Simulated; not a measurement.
# Run report: Ga4N4F, geometry relaxation

The run: geometry relaxation of Ga4N4F (slab, 9 atoms in the cell). Method and program: DFT PBE+D3(BJ), scalar-relativistic, plane waves, PAW, PAW set soft_1.

The input holds or restrains some coordinates. Forces given for the steps count only the free coordinates.

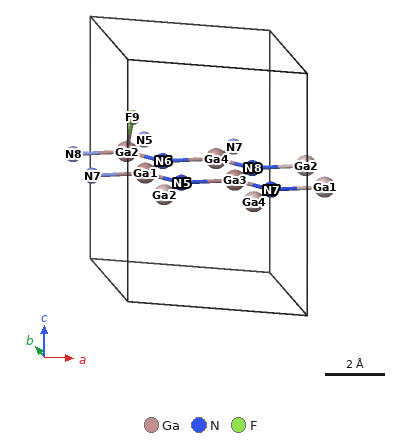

Figure 1. The input geometry (ball-and-stick view of the cell of the calculation, with the vacuum cut short, seen slightly off an axis; neighbours outside the cell are drawn fainter; atoms are numbered from 1 in the order of the input). An atom can appear more than once, as a periodic image.

The input:
```yaml
crystal:
  lattice:
    - [6.413145719, -1.0e-10, 0.0]
    - [-3.2065728594, 5.5539471108, 0.0]
    - [0.0, 0.0, 15.5]
  atoms:
    - { symbol: Ga, position: [0.1666666667, 0.3333333333, 0.2580645161] }
    - { symbol: Ga, position: [0.1666666667, 0.8333333333, 0.2580645161] }
    - { symbol: Ga, position: [0.6666666667, 0.3333333333, 0.2580645161] }
    - { symbol: Ga, position: [0.6666666667, 0.8333333333, 0.2580645161] }
    - { symbol: "N", position: [0.3333333333, 0.1666666667, 0.2580645161] }
    - { symbol: "N", position: [0.3333333333, 0.6666666667, 0.2580645161] }
    - { symbol: "N", position: [0.8333333333, 0.1666666667, 0.2580645161] }
    - { symbol: "N", position: [0.8333333333, 0.6666666667, 0.2580645161] }
    - { symbol: F, position: [0.1666666667, 0.6666666667, 0.3509677419], spin: 1.0 }
basis:
  ecutwfc: 420
kpoints:
  mp_grid: { grid: [6, 6, 1] }
hamiltonian:
  xc: pbe
  pseudopotentials: { kind: paw, paw: { folder: soft_1 } }
  dispersion: d3bj
scf:
  occupations: { method: gaussian, width: 0.05 }
output:
  forces: true
  eigenvalues: true
  populations: true
magnetization:
  spin_polarized: true
relax:
  adjacent_minimum: "off"
  f_tol: 0.025
  max_steps: 30
  constraints: [{ sites: [] }, { sites: [8], fix: xy }]
efield:
  axis: 3
  dipole_correction: true
  ramp_width: 0.04
```

Hardware: 2 threads of AMD EPYC (Zen 3), 189 GiB of memory available, shared host.

Launched with:
```bash
dft run input.yaml --threads 2 --pin off --max-ram 6144MiB --backend cpu --events-out ev --progress --plain --runs-dir out
```

Output:
```
Error: invalid value for `relax.constraints`: `sites: []` names no atom of the resolved cell
```

What the run reported:

```tsv
quantity	value
outcome	refused by the program
```

Diagnosis:

The program refused the input: “invalid value for `relax.constraints`: `sites: []` names no atom of the resolved cell”

The PBE+D3(BJ) relaxation behind this (9 atoms in its input) lasted 0.15 s of wall time on 2 threads of AMD EPYC (Zen 3). The machine was shared, and the program was a development build.
